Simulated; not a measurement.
## Single-point calculation of ZnH$_{2}$

ZnH$_{2}$ (P6₃/mmc, 12 atoms in the cell), computed with DFT PBE, scalar-relativistic, plane waves, PAW, no spin polarisation.

The structure was made by a generator, so it may or may not be a known phase.

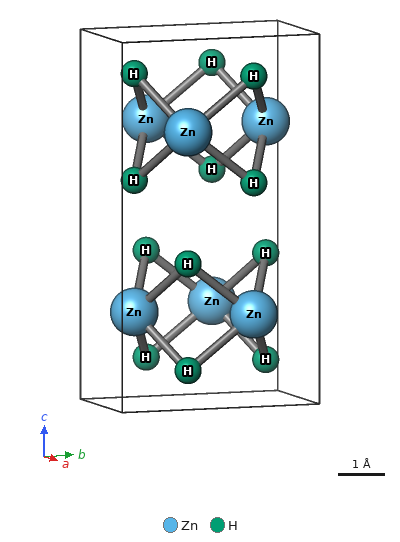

Figure 1. The structure as given in the input (ball-and-stick view of the cell of the calculation, seen slightly off an axis).

### Summary

| quantity | value |
| --- | --- |
| outcome | converged |
| space group (tolerance 0.01 Å) | P6₃/mmc (194) |
| electrons treated | 56 |
| free energy | −13396.0801 eV |
| Fermi energy | 6.413 eV |
| gap on the k-point mesh | none (metallic) |
| pressure | 0.04 GPa |
| largest force (length of the vector) | 0.007 eV/Å |
| hardware | 1 thread of Intel Xeon @ 3.00GHz (Skylake/Cascade Lake), 64 GiB of memory available, shared host |
| wall time | 12 s |
| peak memory | 0.52 GiB |

### Input file
```yaml
crystal:
  lattice:
    - [1.3375147726, -2.316643542, 0.0]
    - [-4.0125443178, -2.316643542, 0.0]
    - [0.0, 0.0, -8.2173181137]
  atoms:
    - { symbol: Zn, position: [0.5, 0.8333333333, 0.75] }
    - { symbol: Zn, position: [0.0, 0.3333333333, 0.75] }
    - { symbol: Zn, position: [0.0, 0.6666666667, 0.25] }
    - { symbol: Zn, position: [0.5, 0.1666666667, 0.25] }
    - { symbol: H, position: [0.5, 0.8333333333, 0.3942081048] }
    - { symbol: H, position: [0.0, 0.3333333333, 0.3942081048] }
    - { symbol: H, position: [0.0, 0.6666666667, 0.8942081048] }
    - { symbol: H, position: [0.5, 0.1666666667, 0.8942081048] }
    - { symbol: H, position: [0.5, 0.8333333333, 0.1057918952] }
    - { symbol: H, position: [0.0, 0.3333333333, 0.1057918952] }
    - { symbol: H, position: [0.0, 0.6666666667, 0.6057918952] }
    - { symbol: H, position: [0.5, 0.1666666667, 0.6057918952] }
basis:
  ecutwfc: 420
kpoints:
  mp_grid: { grid: [8, 6, 4] }
hamiltonian:
  xc: pbe
scf:
  occupations: { method: gaussian, width: 0.2 }
  lower_state_search: "off"
output:
  forces: true
  stress: true
  eigenvalues: true
```

Launch command:
```bash
dft run input.yaml --threads 1 --pin off --max-ram 2048MiB --backend cpu --events-out ev --progress --plain --runs-dir out
```

### Output
```
Engine: dft, x86_64-unknown-linux-gnu
Pseudopotentials: kind: paw
Pseudopotential: Zn, paw, valence charge 12, recommended cutoff 420 eV (normal), Zn.paw
Pseudopotential: H, paw, valence charge 1, recommended cutoff 420 eV (normal), H.paw
Functional definition: PBE
  parameter kappa = 0.804
  parameter beta = 0.06672455060314922
  exchange = pbe_x(kappa = kappa, mu = beta*pi^2/3)
  correlation = pbe_c(beta = beta)
Crystal: 12 atoms, lattice volume = 101.847 Å³
Basis set: ecut = 420 eV, 2009 PW (Γ), exchange–correlation on 36×64×120 points (8 copies of the dense FFT grid, shifted against one another)
Bands: 40, of which v1, the nominal top of the filled ones, is band 28 counted from 1 (27 counted from 0)
Symmetry: 16 space group operations
Space group: P63/mmc (ITA 194), of the structure as read, at distance tolerance 4.7e-5 Å
k-points: 60 of 192
Non-local potential: Zn, projectors of the file, l = 0: 2, l = 1: 2, l = 2: 3, l = 3: 1
Non-local potential: H, projectors of the file, l = 0: 2, l = 1: 1
PAW form: soft (Blöchl's): semilocal exchange-correlation on the pseudo side does not see the compensation charge
PAW one-centre angular grid: Zn, 590 points (default); XC on 64 Gauss nodes
PAW one-centre angular grid: H, 110 points (default); XC on 64 Gauss nodes
Initial density: superposition of atomic densities (neutral atoms: chi_scale 0, normalization atom), corrected by the library's trained network
Initial wavefunctions: pseudopotential atomic-orbital guess
Functional: x = pbe(κ = 0.804, μ = 0.2195149727645171), c = pbe(β = 0.06672455060314922)
SCF iter   1: F=—  HF=-13396.112550 eV  |F-HF|=—  |Δ(HF+E_count)|=         —  Δρ=7.29e-3  dr2=1.10e-1  ethr=1.77e-3  ⟨swp⟩=7.3  Hψ=11373  notcnv=0  defer=22
preconditioner: auto → Kerker (q_TF=auto, 2.469 Å⁻¹)  [metal: Δε(μ)=0.020 eV  Ē_g=12.556 eV  σ=0.200 eV  W_gap=0.06  n_scr=18 (ndim 8)  ℏωp=27.5 eV  f_vac=0.002  D(μ)=2.22/eV (n_scr^D=10)]
SCF iter   2: F=—  HF=-13396.091971 eV  |F-HF|=—  |Δ(HF+E_count)|=   2.06e-2  Δρ=3.59e-3  dr2=3.40e-2  ethr=1.96e-4  ⟨swp⟩=1.4  Hψ=3343  notcnv=0  defer=24
SCF iter   3: F=—  HF=-13396.084642 eV  |F-HF|=—  |Δ(HF+E_count)|=   7.33e-3  Δρ=2.96e-3  dr2=1.30e-2  ethr=6.08e-5  ⟨swp⟩=2.0  Hψ=3439  notcnv=0  defer=24
SCF iter   4: F=—  HF=-13396.080288 eV  |F-HF|=—  |Δ(HF+E_count)|=   4.35e-3  Δρ=1.10e-3  dr2=1.80e-3  ethr=2.33e-5  ⟨swp⟩=2.0  Hψ=3597  notcnv=0  defer=24
SCF iter   5: F=—  HF=-13396.080062 eV  |F-HF|=—  |Δ(HF+E_count)|=   2.26e-4  Δρ=2.54e-4  dr2=5.49e-5  ethr=3.21e-6  ⟨swp⟩=2.6  Hψ=3865  notcnv=0  defer=24
SCF iter   6: F=—  HF=-13396.080106 eV  |F-HF|=—  |Δ(HF+E_count)|=   4.35e-5  Δρ=6.32e-5  dr2=5.67e-6  ethr=9.79e-8  ⟨swp⟩=2.3  Hψ=3802  notcnv=0  defer=24
SCF iter   7: F=—  HF=-13396.080112 eV  |F-HF|=—  |Δ(HF+E_count)|=   6.69e-6  Δρ=3.16e-5  dr2=8.44e-7  ethr=1.01e-8  ⟨swp⟩=2.0  Hψ=3803  notcnv=0  defer=24
SCF iter   8: F=-13396.080113 eV  HF=-13396.080113 eV  |F-HF|=5.93e-8  |Δ(HF+E_count)|=   9.94e-7  Δρ=6.75e-6  dr2=3.22e-8  ethr=1.79e-10  ⟨swp⟩=8.7  Hψ=12766  notcnv=0
SCF 1 converged in 8 iterations: F = -13396.080113 eV  dr2 = 3.22e-8
  greatest PAW one-centre occupation: 0.985 electrons in one spin orbital (limit 2), on the Zn atom at site 3 (counted from 0), in its partial waves of l = 2
```

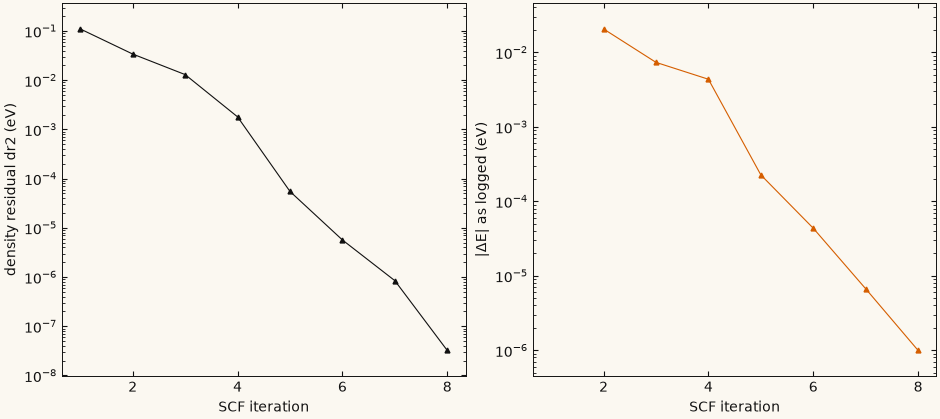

Figure 2. Convergence of the self-consistent field: density residual dr2 and size of the energy change against the SCF iteration. The residual falls at every step.

```
SCF converged after 8 iterations
Free energy (F): -13396.080113 eV
Harris-Foulkes:  -13396.080113 eV  (|F-HF|=5.93e-8)
Internal energy: -13396.034471 eV  (E = F + TS)
E sigma→0 (E₀):  -13396.057292 eV
Entropy (-TS):   -0.045643 eV (-3.804 meV/atom)
Fermi energy:    6.412716 eV
--- Per-component energies (eV) ---
  E_band       = -32.161555
  E_kinetic    = 626.726277
  E_local      = -7872.773943  (includes V_loc(G=0)·N_el)
  E_nonlocal   = 2462.472933
  E_hartree    = 3317.562302
  E_xc         = -618.047328
  E_vxc        = -297.867802  (∫ρ·V_xc dr)
  E_paw        = -7311.530743  (= ΣΔE_a)
  E_vpaw       = -1585.828151  (= ΣTr[D̂ρ^β])
  E_aug_tail   = -0.009857  (compensation charges beyond the density's cutoff)
  E_ewald      = -4000.434112
  E_smearing   = -0.045643  (= −TS)
  E_closure    = -0.000000  (closes the sum)
  Σ components = -13396.080113   (vs F -13396.080113, Δ=0.00e0)
--- Forces (eV/Å), atoms counted from 1 ---
  atom   1  Zn    -0.00125410    -0.00072405     0.00000000
  atom   2  Zn    -0.00125410    -0.00072405     0.00000000
  atom   3  Zn     0.00125410     0.00072405     0.00000000
  atom   4  Zn     0.00125410     0.00072405     0.00000000
  atom   5  H      0.00427224     0.00246658    -0.00461742
  atom   6  H      0.00427224     0.00246658    -0.00461742
  atom   7  H     -0.00427224    -0.00246658    -0.00461742
  atom   8  H     -0.00427224    -0.00246658    -0.00461742
  atom   9  H      0.00427224     0.00246658     0.00461742
  atom  10  H      0.00427224     0.00246658     0.00461742
  atom  11  H     -0.00427224    -0.00246658     0.00461742
  atom  12  H     -0.00427224    -0.00246658     0.00461742
  max |Σ_I F_I| component: 9.54e-18 eV/Å
--- Stress (GPa, compression-positive) ---
       -0.095368      -0.136272       0.000000
       -0.136272       0.061985       0.000000
        0.000000       0.000000       0.151094
  P = ⅓ Tr σ = 0.0392 GPa (0.392 kbar)
--- Band table (eV; the first three rows and the last of 60) ---
  k-point 0: bands = ["-4.8002", "-3.9876", "-2.5775", "-2.5225", "-2.0611", "-2.0582", "-1.7048", "-1.6343", "-1.6342", "-1.6339", "-1.6338", "-1.2399", "-1.1593", "-1.1510", "-1.1436", "-1.0571", "-1.0258", "-1.0249", "-1.0232", "-1.0222", "-0.8797", "-0.8722", "-0.8721", "1.3146", "1.5705", "2.3936", "4.6428", "5.7264", "5.8366", "6.4471", "8.2696", "10.5540", "13.1750", "13.6021", "13.8286", "14.0007", "16.9399", "17.5577", "17.6358", "18.9284"]
  k-point 1: bands = ["-4.7067", "-4.1421", "-2.5695", "-2.5305", "-2.0615", "-2.0595", "-1.6910", "-1.6342", "-1.6341", "-1.6339", "-1.6339", "-1.4878", "-1.1581", "-1.1523", "-1.1282", "-1.0669", "-1.0254", "-1.0245", "-1.0236", "-1.0226", "-0.8721", "-0.8721", "-0.2679", "1.3418", "1.5207", "1.8596", "4.7114", "5.3860", "6.0698", "6.6530", "9.0339", "10.4144", "11.8766", "12.8051", "14.4216", "14.7948", "17.0256", "17.5132", "18.3112", "19.1564"]
  k-point 2: bands = ["-4.4530", "-4.4530", "-2.5499", "-2.5499", "-2.0613", "-2.0613", "-1.6362", "-1.6362", "-1.6341", "-1.6341", "-1.6339", "-1.6339", "-1.1552", "-1.1552", "-1.0947", "-1.0947", "-1.0245", "-1.0245", "-1.0236", "-1.0236", "-0.8721", "-0.8721", "0.7773", "0.7773", "1.4201", "1.4201", "4.9595", "4.9595", "6.5254", "6.5254", "10.7594", "10.7594", "10.7854", "10.7854", "15.2101", "15.2101", "17.2516", "17.2516", "19.1805", "19.1805"]
  k-point 59: bands = ["-2.5503", "-2.5503", "-2.5503", "-2.5503", "-2.0606", "-2.0606", "-2.0606", "-2.0606", "-1.1559", "-1.1559", "-1.1559", "-1.1559", "-1.0945", "-1.0945", "-1.0945", "-1.0945", "-0.8721", "-0.8721", "-0.8721", "-0.8721", "1.4203", "1.4203", "1.4203", "1.4203", "4.9596", "4.9596", "4.9596", "4.9596", "6.5253", "6.5253", "6.5253", "6.5253", "10.7597", "10.7597", "10.7597", "10.7597", "15.2101", "15.2101", "15.2101", "15.2101"]
```

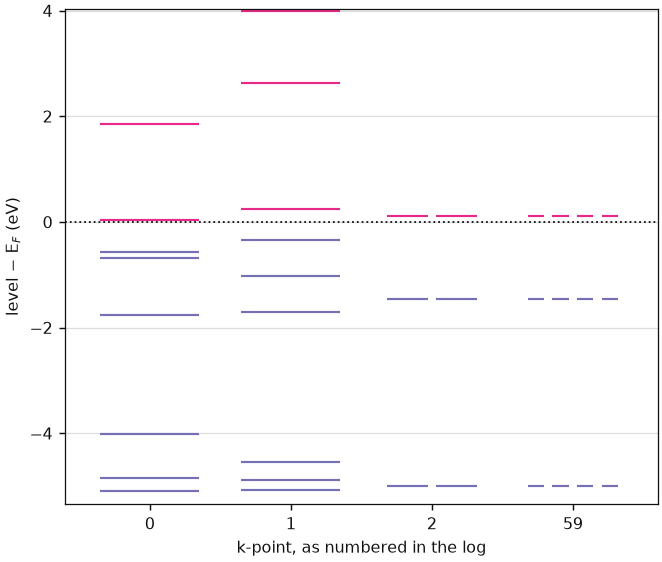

Figure 3. Kohn–Sham levels near the Fermi level (dotted) at the few k-points that the log prints; levels within 0.02 eV of each other stand side by side. The system is metallic on the full mesh.
